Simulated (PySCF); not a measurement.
# C₃H₈FNSi: core binding energies at several levels of theory, part 2 of 4

PySCF 2.14.0. Atoms count from 0.

## (5) Core holes by ΔSCF: PBE0, X2C

Job settings and geometry (Å):

```
{"job": {"kind": "xps", "xc": "PBE0"}, "charge": 0, "multiplicity": 1}
F      0.766093     1.986938     1.654921
Si     0.310507     1.396348     0.200727
C      1.095995    -0.263571    -0.162709
C      0.016938    -1.230150     0.354238
C     -1.365333    -0.662490     0.012951
N     -1.287706     0.778634     0.189051
H      0.554850     2.533630    -0.726091
H      1.234420    -0.370947    -1.252755
H      2.074476    -0.424643     0.312381
H      0.132242    -2.246920    -0.053478
H      0.105116    -1.311577     1.450477
H     -1.636529    -0.932475    -1.028391
H     -2.133214    -1.111896     0.666458
H     -2.155464     1.295794     0.155708
```

With the program's defaults for keys left out, this is: delta-SCF UKS PBE0, pcX-2 on the ionised atom, pcseg-1 elsewhere, spin-free X2C.

The log of the run:

```text
ground state, core basis on atom 0 (F), 159 functions
  cycle   1  E = -563.52229438  |g| = 6.42e-01
  cycle   2  E = -563.44350122  |g| = 9.78e-01
  cycle   3  E = -563.59689789  |g| = 6.76e-02
  cycle   4  E = -563.59752570  |g| = 3.85e-02
  cycle   5  E = -563.59784282  |g| = 5.62e-03
  cycle   6  E = -563.59784789  |g| = 2.74e-03
  cycle   7  E = -563.59785124  |g| = 3.19e-04
  E(ground) = -563.59786172 Eh
hole in F 1s of atom 0
  cycle   1  E = -537.30668613  |g| = 2.60e+00
  cycle   2  E = -537.41624114  |g| = 2.00e+00
  cycle   3  E = -538.18448803  |g| = 2.96e-01
  cycle   4  E = -538.18656442  |g| = 2.46e-01
  cycle   5  E = -538.21468445  |g| = 2.33e-02
  cycle   6  E = -538.21488223  |g| = 9.72e-03
  cycle   7  E = -538.21493111  |g| = 1.96e-03
  cycle   8  E = -538.21493297  |g| = 5.12e-04
  cycle   9  E = -538.21493259  |g| = 1.47e-04
  E(ion) = -538.21524574 Eh   <S^2> = 0.7552   hole on atom = 1.000   binding energy = 690.696 eV
ground state, core basis on atom 1 (Si), 170 functions
  cycle   1  E = -563.62465367  |g| = 2.25e-01
  cycle   2  E = -563.62361189  |g| = 1.21e-01
  cycle   3  E = -563.62454826  |g| = 9.13e-02
  cycle   4  E = -563.62587561  |g| = 8.21e-03
  cycle   5  E = -563.62588475  |g| = 1.68e-03
  cycle   6  E = -563.62588619  |g| = 3.14e-04
  E(ground) = -563.62560172 Eh
hole in Si 1s of atom 1
  cycle   1  E = -494.74767197  |g| = 4.39e+00
  cycle   2  E = -495.08334290  |g| = 1.95e+00
  cycle   3  E = -495.57823167  |g| = 7.07e-01
  cycle   4  E = -495.78196379  |g| = 2.77e-01
  cycle   5  E = -495.80968385  |g| = 8.20e-02
  cycle   6  E = -495.81270253  |g| = 9.97e-03
  cycle   7  E = -495.81273781  |g| = 5.38e-03
  cycle   8  E = -495.81275174  |g| = 7.32e-04
  cycle   9  E = -495.81275213  |g| = 4.72e-04
  E(ion) = -495.81250477 Eh   <S^2> = 0.7517   hole on atom = 1.000   binding energy = 1845.288 eV
hole in Si 2p of atom 1
  cycle   1  E = -559.36425744  |g| = 1.23e+00
  cycle   2  E = -559.35732192  |g| = 9.98e-01
  cycle   3  E = -559.65280622  |g| = 2.68e-01
  cycle   4  E = -559.68174486  |g| = 8.75e-02
  cycle   5  E = -559.68428639  |g| = 2.78e-02
  cycle   6  E = -559.68465287  |g| = 4.03e-03
  cycle   7  E = -559.68466071  |g| = 1.47e-03
  cycle   8  E = -559.68466230  |g| = 4.85e-04
  E(ion) = -559.68441315 Eh   <S^2> = 0.7525   hole on atom = 1.003   binding energy = 107.245 eV
  2p3/2 = 107.076 eV   2p1/2 = 107.696 eV
ground state, core basis on atom 2 (C), 159 functions
  cycle   1  E = -563.54751053  |g| = 6.17e-02
  cycle   2  E = -563.54748142  |g| = 2.82e-02
  cycle   3  E = -563.54754418  |g| = 2.34e-02
  cycle   4  E = -563.54765037  |g| = 2.68e-03
  cycle   5  E = -563.54765155  |g| = 4.15e-04
  E(ground) = -563.54715188 Eh
hole in C 1s of atom 2
  cycle   1  E = -552.33293657  |g| = 1.52e+00
  cycle   2  E = -551.91056018  |g| = 1.65e+00
  cycle   3  E = -552.86769552  |g| = 2.66e-01
  cycle   4  E = -552.89296666  |g| = 1.04e-01
  cycle   5  E = -552.89672973  |g| = 2.94e-02
  cycle   6  E = -552.89705394  |g| = 4.35e-03
  cycle   7  E = -552.89706509  |g| = 2.46e-03
  cycle   8  E = -552.89706955  |g| = 1.15e-03
  cycle   9  E = -552.89707059  |g| = 5.70e-04
  cycle  10  E = -552.89707034  |g| = 1.70e-04
  E(ion) = -552.89665097 Eh   <S^2> = 0.7632   hole on atom = 1.000   binding energy = 289.815 eV
ground state, core basis on atom 3 (C), 159 functions
  cycle   1  E = -563.54738428  |g| = 5.91e-02
  cycle   2  E = -563.54737135  |g| = 1.83e-02
  cycle   3  E = -563.54738455  |g| = 1.65e-02
  cycle   4  E = -563.54744799  |g| = 9.74e-04
  cycle   5  E = -563.54744974  |g| = 2.30e-04
  E(ground) = -563.54696477 Eh
hole in C 1s of atom 3
  cycle   1  E = -552.31770796  |g| = 1.52e+00
  cycle   2  E = -551.87416460  |g| = 1.67e+00
  cycle   3  E = -552.84689304  |g| = 2.63e-01
  cycle   4  E = -552.87379485  |g| = 6.23e-02
  cycle   5  E = -552.87507073  |g| = 3.07e-02
  cycle   6  E = -552.87547717  |g| = 4.01e-03
  cycle   7  E = -552.87548902  |g| = 2.25e-03
  cycle   8  E = -552.87549205  |g| = 1.22e-03
  cycle   9  E = -552.87549363  |g| = 4.56e-04
  E(ion) = -552.87514778 Eh   <S^2> = 0.7636   hole on atom = 1.000   binding energy = 290.395 eV
ground state, core basis on atom 4 (C), 159 functions
  cycle   1  E = -563.54749347  |g| = 5.96e-02
  cycle   2  E = -563.54747668  |g| = 2.01e-02
  cycle   3  E = -563.54750136  |g| = 1.72e-02
  cycle   4  E = -563.54757095  |g| = 1.37e-03
  cycle   5  E = -563.54757118  |g| = 2.87e-04
  E(ground) = -563.54705119 Eh
hole in C 1s of atom 4
  cycle   1  E = -552.29372410  |g| = 1.52e+00
  cycle   2  E = -551.79781383  |g| = 1.72e+00
  cycle   3  E = -552.81783476  |g| = 2.70e-01
  cycle   4  E = -552.84631330  |g| = 6.17e-02
  cycle   5  E = -552.84759472  |g| = 2.87e-02
  cycle   6  E = -552.84794429  |g| = 4.31e-03
  cycle   7  E = -552.84795542  |g| = 2.28e-03
  cycle   8  E = -552.84796011  |g| = 1.08e-03
  cycle   9  E = -552.84796100  |g| = 2.51e-04
  E(ion) = -552.84742670 Eh   <S^2> = 0.7640   hole on atom = 1.000   binding energy = 291.152 eV
ground state, core basis on atom 5 (N), 159 functions
  cycle   1  E = -563.56009770  |g| = 7.38e-02
  cycle   2  E = -563.56004865  |g| = 2.61e-02
  cycle   3  E = -563.56004098  |g| = 2.73e-02
  cycle   4  E = -563.56018913  |g| = 2.58e-03
  cycle   5  E = -563.56019039  |g| = 2.92e-04
  E(ground) = -563.55962036 Eh
hole in N 1s of atom 5
  cycle   1  E = -548.01117892  |g| = 1.88e+00
  cycle   2  E = -547.57772611  |g| = 1.94e+00
  cycle   3  E = -548.68249843  |g| = 3.02e-01
  cycle   4  E = -548.70935567  |g| = 1.19e-01
  cycle   5  E = -548.71386460  |g| = 3.80e-02
  cycle   6  E = -548.71433149  |g| = 6.34e-03
  cycle   7  E = -548.71435045  |g| = 2.52e-03
  cycle   8  E = -548.71435399  |g| = 7.89e-04
  cycle   9  E = -548.71435425  |g| = 2.65e-04
  E(ion) = -548.71387487 Eh   <S^2> = 0.7606   hole on atom = 1.000   binding energy = 403.973 eV
```

Run time: 2 min. Hardware: 1 thread of Arm Neoverse N1, shared host; peak memory 0.73 GiB.

The holes in one table. −ε is the ground-state orbital energy:

| hole | stands for | environment | ΔSCF (eV; 2p as the shell's mean) | −ε (eV) | ⟨S²⟩ |
| --- | --- | --- | --- | --- | --- |
| F1s on F0 | F0 | fluorine bonded to Si | 690.70 | 673.6 | 0.755 |
| Si1s on Si1 | Si1 | silicon bonded to C, F, N, H, in a 5-membered ring | 1845.29 | 1807.2 | 0.752 |
| Si2p on Si1 | Si1 | silicon bonded to C, F, N, H, in a 5-membered ring | 107.28 | 100.0 | 0.753 |
| C1s on C2 | C2 | sp3 CH2 bonded to Si | 289.81 | 278.2 | 0.763 |
| C1s on C3 | C3 | sp3 CH2 in a ring | 290.39 | 278.6 | 0.764 |
| C1s on C4 | C4 | sp3 CH2 bonded to N | 291.15 | 279.3 | 0.764 |
| N1s on N5 | N5 | nitrogen bonded to C, Si, H, in a 5-membered ring | 403.97 | 391.2 | 0.761 |

With the spin-orbit splitting: Si1 2p3/2 107.08, 2p1/2 107.70 eV. The table gives each 2p level as the mean over the whole 2p shell (two parts 2p3/2, one part 2p1/2), which differs a little from the single hole in the log.

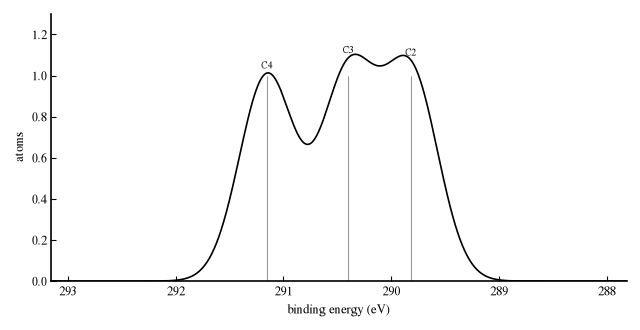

The C1s photoelectron lines, weighted by the number of atoms. Lines are broadened to a width of 0.60 eV (Gaussian).

## (6) Core holes by ΔSCF: PBE, X2C

Settings changed since step 5:

```diff
@@ -1,2 +1,2 @@
-{"job": {"kind": "xps", "xc": "PBE0"}, "charge": 0, "multiplicity": 1}
+{"job": {"kind": "xps", "xc": "PBE"}, "charge": 0, "multiplicity": 1}
 F      0.766093     1.986938     1.654921
```

With the program's defaults for keys left out, this is: delta-SCF UKS PBE, pcX-2 on the ionised atom, pcseg-1 elsewhere, spin-free X2C.

The log of the run:

```text
ground state, core basis on atom 0 (F), 159 functions
  cycle   1  E = -563.42639347  |g| = 7.82e-01
  cycle   2  E = -563.08971680  |g| = 1.58e+00
  cycle   3  E = -563.54479973  |g| = 1.45e-01
  cycle   4  E = -563.54832551  |g| = 7.32e-02
  cycle   5  E = -563.54941871  |g| = 1.43e-02
  cycle   6  E = -563.54945289  |g| = 9.05e-03
  cycle   7  E = -563.54947020  |g| = 1.08e-03
  cycle   8  E = -563.54946932  |g| = 3.61e-04
  E(ground) = -563.54950060 Eh
hole in F 1s of atom 0
  cycle   1  E = -537.26268713  |g| = 2.62e+00
  cycle   2  E = -536.76894855  |g| = 2.44e+00
  cycle   3  E = -537.99142618  |g| = 6.40e-01
  cycle   4  E = -537.95030909  |g| = 6.72e-01
  cycle   5  E = -538.17159271  |g| = 9.46e-02
  cycle   6  E = -538.17468255  |g| = 5.28e-02
  cycle   7  E = -538.17616664  |g| = 1.13e-02
  cycle   8  E = -538.17623386  |g| = 2.52e-03
  cycle   9  E = -538.17623805  |g| = 6.10e-04
  cycle  10  E = -538.17623894  |g| = 1.73e-04
  E(ion) = -538.17668577 Eh   <S^2> = 0.7542   hole on atom = 1.000   binding energy = 690.429 eV
ground state, core basis on atom 1 (Si), 170 functions
  cycle   1  E = -563.57712809  |g| = 2.81e-01
  cycle   2  E = -563.57446291  |g| = 1.59e-01
  cycle   3  E = -563.57338678  |g| = 1.75e-01
  cycle   4  E = -563.57836511  |g| = 2.13e-02
  cycle   5  E = -563.57843829  |g| = 5.33e-03
  cycle   6  E = -563.57844491  |g| = 1.41e-03
  cycle   7  E = -563.57844391  |g| = 2.45e-04
  E(ground) = -563.57802422 Eh
hole in Si 1s of atom 1
  cycle   1  E = -494.73644155  |g| = 4.42e+00
  cycle   2  E = -494.23174163  |g| = 2.56e+00
  cycle   3  E = -495.06504415  |g| = 1.16e+00
  cycle   4  E = -495.69953158  |g| = 5.09e-01
  cycle   5  E = -495.78203642  |g| = 2.50e-01
  cycle   6  E = -495.81113931  |g| = 4.86e-02
  cycle   7  E = -495.81177316  |g| = 3.35e-02
  cycle   8  E = -495.81218474  |g| = 9.09e-03
  cycle   9  E = -495.81221843  |g| = 2.83e-03
  cycle  10  E = -495.81222124  |g| = 4.57e-04
  E(ion) = -495.81185146 Eh   <S^2> = 0.7513   hole on atom = 1.000   binding energy = 1844.011 eV
hole in Si 2p of atom 1
  cycle   1  E = -559.32883725  |g| = 1.24e+00
  cycle   2  E = -558.90968397  |g| = 1.42e+00
  cycle   3  E = -559.54810281  |g| = 4.58e-01
  cycle   4  E = -559.63810523  |g| = 1.89e-01
  cycle   5  E = -559.65076774  |g| = 7.26e-02
  cycle   6  E = -559.65306199  |g| = 2.94e-02
  cycle   7  E = -559.65341499  |g| = 5.37e-03
  cycle   8  E = -559.65342381  |g| = 2.36e-03
  cycle   9  E = -559.65342629  |g| = 5.50e-04
  cycle  10  E = -559.65342582  |g| = 1.01e-04
  E(ion) = -559.65305512 Eh   <S^2> = 0.7516   hole on atom = 1.002   binding energy = 106.804 eV
  2p3/2 = 106.639 eV   2p1/2 = 107.266 eV
ground state, core basis on atom 2 (C), 159 functions
  cycle   1  E = -563.49951604  |g| = 7.80e-02
  cycle   2  E = -563.49919860  |g| = 5.16e-02
  cycle   3  E = -563.49937723  |g| = 4.52e-02
  cycle   4  E = -563.49976287  |g| = 7.73e-03
  cycle   5  E = -563.49977824  |g| = 1.12e-03
  cycle   6  E = -563.49977808  |g| = 5.37e-04
  cycle   7  E = -563.49977949  |g| = 8.67e-05
  E(ground) = -563.49914451 Eh
hole in C 1s of atom 2
  cycle   1  E = -552.29751219  |g| = 1.53e+00
  cycle   2  E = -551.17493345  |g| = 2.12e+00
  cycle   3  E = -552.79589394  |g| = 3.93e-01
  cycle   4  E = -552.82879649  |g| = 2.90e-01
  cycle   5  E = -552.86138595  |g| = 6.75e-02
  cycle   6  E = -552.86323977  |g| = 1.22e-02
  cycle   7  E = -552.86330132  |g| = 4.49e-03
  cycle   8  E = -552.86330852  |g| = 1.86e-03
  cycle   9  E = -552.86331013  |g| = 7.31e-04
  cycle  10  E = -552.86331016  |g| = 1.98e-04
  E(ion) = -552.86279161 Eh   <S^2> = 0.7607   hole on atom = 1.000   binding energy = 289.430 eV
ground state, core basis on atom 3 (C), 159 functions
  cycle   1  E = -563.49936442  |g| = 7.32e-02
  cycle   2  E = -563.49926386  |g| = 2.74e-02
  cycle   3  E = -563.49919073  |g| = 3.25e-02
  cycle   4  E = -563.49943618  |g| = 2.15e-03
  cycle   5  E = -563.49943875  |g| = 6.93e-04
  cycle   6  E = -563.49943897  |g| = 1.04e-04
  E(ground) = -563.49883897 Eh
hole in C 1s of atom 3
  cycle   1  E = -552.28225150  |g| = 1.53e+00
  cycle   2  E = -551.13821533  |g| = 2.15e+00
  cycle   3  E = -552.78436336  |g| = 3.63e-01
  cycle   4  E = -552.82609664  |g| = 1.87e-01
  cycle   5  E = -552.83871169  |g| = 7.75e-02
  cycle   6  E = -552.84131254  |g| = 8.70e-03
  cycle   7  E = -552.84133083  |g| = 6.16e-03
  cycle   8  E = -552.84134516  |g| = 1.28e-03
  cycle   9  E = -552.84134620  |g| = 5.12e-04
  cycle  10  E = -552.84134626  |g| = 1.81e-04
  E(ion) = -552.84093397 Eh   <S^2> = 0.7610   hole on atom = 1.000   binding energy = 290.016 eV
ground state, core basis on atom 4 (C), 159 functions
  cycle   1  E = -563.49967465  |g| = 7.37e-02
  cycle   2  E = -563.49955918  |g| = 3.01e-02
  cycle   3  E = -563.49950195  |g| = 3.34e-02
  cycle   4  E = -563.49976625  |g| = 3.28e-03
  cycle   5  E = -563.49976782  |g| = 8.67e-04
  cycle   6  E = -563.49976751  |g| = 1.29e-04
  E(ground) = -563.49912410 Eh
hole in C 1s of atom 4
  cycle   1  E = -552.25918660  |g| = 1.53e+00
  cycle   2  E = -550.69236457  |g| = 2.36e+00
  cycle   3  E = -552.73560310  |g| = 4.15e-01
  cycle   4  E = -552.76926341  |g| = 3.37e-01
  cycle   5  E = -552.81157938  |g| = 9.28e-02
  cycle   6  E = -552.81476966  |g| = 2.60e-02
  cycle   7  E = -552.81503089  |g| = 6.60e-03
  cycle   8  E = -552.81504713  |g| = 2.21e-03
  cycle   9  E = -552.81504874  |g| = 7.59e-04
  cycle  10  E = -552.81504933  |g| = 2.28e-04
  E(ion) = -552.81438728 Eh   <S^2> = 0.7613   hole on atom = 1.000   binding energy = 290.746 eV
ground state, core basis on atom 5 (N), 159 functions
  cycle   1  E = -563.51217809  |g| = 9.16e-02
  cycle   2  E = -563.51191180  |g| = 4.29e-02
  cycle   3  E = -563.51159185  |g| = 5.87e-02
  cycle   4  E = -563.51227842  |g| = 5.85e-03
  cycle   5  E = -563.51228777  |g| = 7.70e-04
  cycle   6  E = -563.51228655  |g| = 2.57e-04
  E(ground) = -563.51154481 Eh
hole in N 1s of atom 5
  cycle   1  E = -547.97376835  |g| = 1.89e+00
  cycle   2  E = -546.84876560  |g| = 2.40e+00
  cycle   3  E = -548.59957753  |g| = 4.54e-01
  cycle   4  E = -548.64159120  |g| = 3.17e-01
  cycle   5  E = -548.67530417  |g| = 9.50e-02
  cycle   6  E = -548.67815942  |g| = 2.67e-02
  cycle   7  E = -548.67848510  |g| = 5.07e-03
  cycle   8  E = -548.67849625  |g| = 1.57e-03
  cycle   9  E = -548.67849742  |g| = 4.34e-04
  E(ion) = -548.67789010 Eh   <S^2> = 0.7586   hole on atom = 1.000   binding energy = 403.644 eV
```

Wall time 65 s (1 thread of Arm Neoverse N1, shared host); peak memory 0.61 GiB.

The holes in one table. −ε is the ground-state orbital energy:

| hole | stands for | environment | ΔSCF (eV; 2p as the shell's mean) | −ε (eV) | ⟨S²⟩ |
| --- | --- | --- | --- | --- | --- |
| F1s on F0 | F0 | fluorine bonded to Si | 690.43 | 659.7 | 0.754 |
| Si1s on Si1 | Si1 | silicon bonded to C, F, N, H, in a 5-membered ring | 1844.01 | 1784.0 | 0.751 |
| Si2p on Si1 | Si1 | silicon bonded to C, F, N, H, in a 5-membered ring | 106.85 | 94.4 | 0.752 |
| C1s on C2 | C2 | sp3 CH2 bonded to Si | 289.43 | 268.9 | 0.761 |
| C1s on C3 | C3 | sp3 CH2 in a ring | 290.02 | 269.4 | 0.761 |
| C1s on C4 | C4 | sp3 CH2 bonded to N | 290.75 | 270.0 | 0.761 |
| N1s on N5 | N5 | nitrogen bonded to C, Si, H, in a 5-membered ring | 403.64 | 380.4 | 0.759 |

With the spin-orbit splitting: Si1 2p3/2 106.64, 2p1/2 107.27 eV. The table gives each 2p level as the mean over the whole 2p shell (two parts 2p3/2, one part 2p1/2), which differs a little from the single hole in the log.

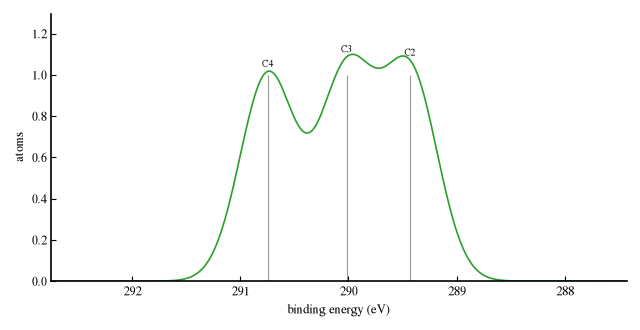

The C1s photoelectron lines, weighted by the number of atoms. Lines are broadened to a width of 0.60 eV (Gaussian).

[end of part 2 of 4]
